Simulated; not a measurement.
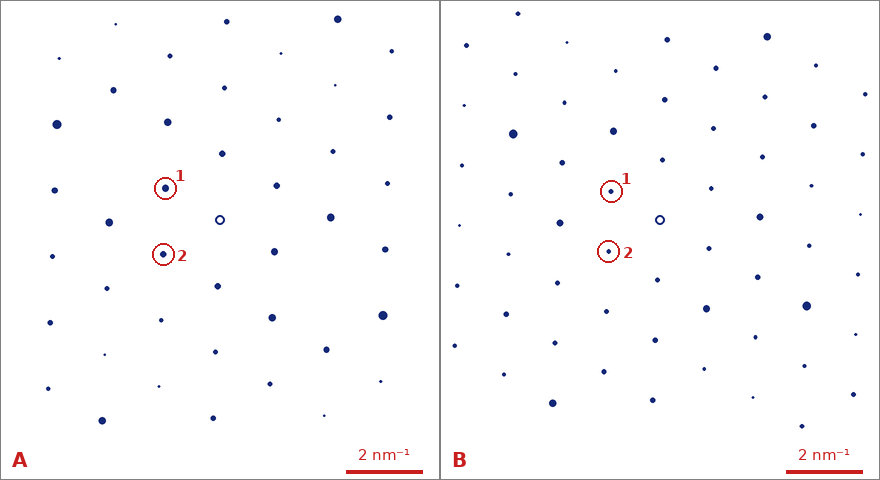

Kinematic electron diffraction patterns (120 kV, B = 0.5 Å², same scale) along [001] of the run's own cell, for the start and the end of one relaxation of Ca3Bi with DFT, PAW plane waves, r2scan. k mesh 4×4×4. The start is a generated model structure, and the relaxation ends in the nearest stationary point of its symmetry, not necessarily the ground state. Spot 1 is -1 1 0 and spot 2 is -1 0 0 in both.

Start structure:

```yaml
crystal:
  lattice:
    - [3.49044, 6.03231, 0.00000]
    - [3.49044, -6.03231, 0.00000]
    - [2.32925, 0.00000, -6.17070]
  atoms:
    - { symbol: Ca, position: [0.22400, 0.22400, 0.79800] }
    - { symbol: Ca, position: [0.77600, 0.77600, 0.20200] }
    - { symbol: Ca, position: [0.96200, 0.60000, 0.73600] }
    - { symbol: Ca, position: [0.40000, 0.03800, 0.26400] }
    - { symbol: Ca, position: [0.03800, 0.40000, 0.26400] }
    - { symbol: Ca, position: [0.60000, 0.96200, 0.73600] }
    - { symbol: Bi, position: [0.17500, 0.82500, 0.00000] }
    - { symbol: Bi, position: [0.82500, 0.17500, 0.00000] }
```

**Which pattern belongs to the start structure, and which to the relaxed one?**

A is the start: its cell gives d(1) = 6.032 Å, d(2) = 5.744 Å and an angle of 61.6°. B is the relaxed structure, with d(1) = 6.698 Å (+11.0 %), d(2) = 6.313 Å (+9.9 %) and 61.9°.

**Name reflections whose intensity changes strongly on relaxation.**

2 -2 0 comes into sight; 2 1 0 goes from 0.083 to 12 % of the strongest spot; 1 -1 0 goes from 46 to 8.4 % of the strongest spot; 2 -3 0 goes from 24 to 5.1 % of the strongest spot.

**Summarise the relaxation behind the change.**

The volume changed by +28.8 % to 41.83 Å³ an atom; with the mean shift removed, the atoms moved by up to 0.43 Å relative to the cell; the space group stayed C2/m (No. 12); the free energy fell by 770 meV an atom. Relaxed cell: a = 7.719 Å, b = 7.719 Å, c = 6.980 Å, α = 79.70°, β = 79.70°, γ = 120.40°.

The run behind this (8 atoms in its input) took 10 min (wall time) on 2 threads of Arm Neoverse N1, with a peak memory of 1.7 GiB. Command: `dft run input.yaml --threads 2 --pin off --max-ram 2560MiB --backend cpu --events-out ev --progress --plain --runs-dir out`. The host was shared, so the time is rough. The program was a development build.
